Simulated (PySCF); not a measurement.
**C₅H₃N (SMILES C#C/C=C/C#N): density, localisation and related maps**

Input

```
{"job": {"kind": "uv", "xc": "PBE0", "basis": "def2-SVPD", "nstates": 6, "ntriplets": 2}, "charge": 0, "multiplicity": 1}
C      2.533871     0.372553    -0.161810
C      1.371964     0.077944    -0.068973
C      0.016202    -0.266725     0.045895
C     -0.911630     0.115725    -0.845117
C     -2.263175    -0.241109    -0.713507
N     -3.369022    -0.530720    -0.612473
H      3.548734     0.628528    -0.235317
H     -0.255822    -0.867327     0.905494
H     -0.657561     0.717124    -1.708241
```

Launched as:

```sh
OMP_NUM_THREADS=1 python probes_run.py task.json out
```

Geometry: GFN2-xTB.

These are results of PBE0/def2-SVPD, SCF density, gas phase (PySCF), not measurements.

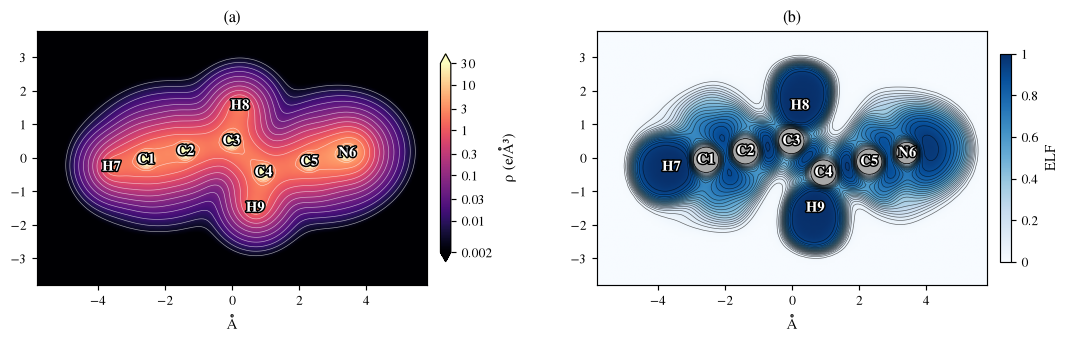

Figure 1. (a) total electron density; (b) ELF on the molecular plane. Grey discs cover the atomic cores in the ELF map.

**Describe what can be read from this map.**

The section cuts through C, N and H sites. C–N (1.15 Å): ρ at the midpoint is about 3.5 e/Å³; the ELF peaks at about 0.90 between the atoms: a short, multiple covalent bond. C–C (1.20 Å): ρ at the midpoint is about 2.7 e/Å³; the ELF peaks at about 0.85 between the atoms; a short, multiple covalent bond. C–H (1.05 Å): ρ at the midpoint is about 2.1 e/Å³; the ELF climbs to about 1 towards the hydrogen, as it does in any bond to H (a covalent bond by its length). C–C (1.34 Å): ρ at the midpoint is about 2.2 e/Å³; the ELF peaks at about 0.95 between the atoms; a multiple bond. The ELF also peaks beside N6, away from the bonds: lone-pair regions.

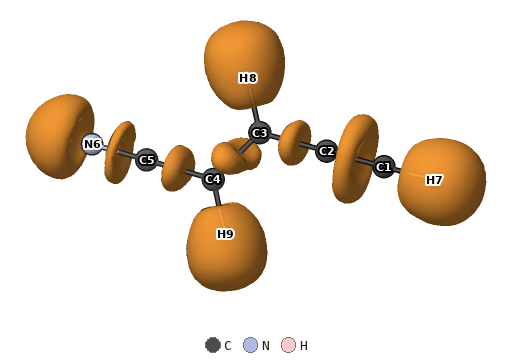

Figure 2. Isosurface of the electron localisation function at 0.85 (orange), seen at an oblique angle. Core shells and regions of very low density are left out.

**Describe the localisation domains.**

The surface consists of four regions between bonded C–C atoms (shared pairs), one region between bonded C–N atoms (shared pairs), three regions around hydrogen nuclei and one lobe on N, pointing away from the bonds (lone pairs).

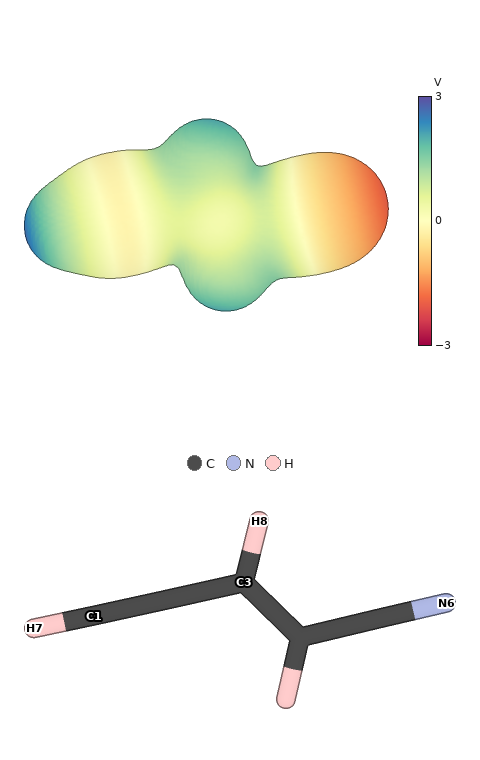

Figure 3. The molecular electrostatic potential painted on the density surface at 0.004 e/bohr³, seen across its widest extent; red is negative and blue positive. The bare structure is drawn below in the same view.

**Describe the electrostatic potential map.**

The most negative region (about −2.0 V) lies over N6, the most positive (about +2.6 V) over H7. N6 is a likely acceptor of a hydrogen bond.

**What dipole moment does the calculation give?**

Its dipole moment is 4.14 D.

Run time: the TDDFT PBE0/def2-SVPD run behind this (9 atoms in its input) took 36 s of wall time on one thread (processor not recorded).
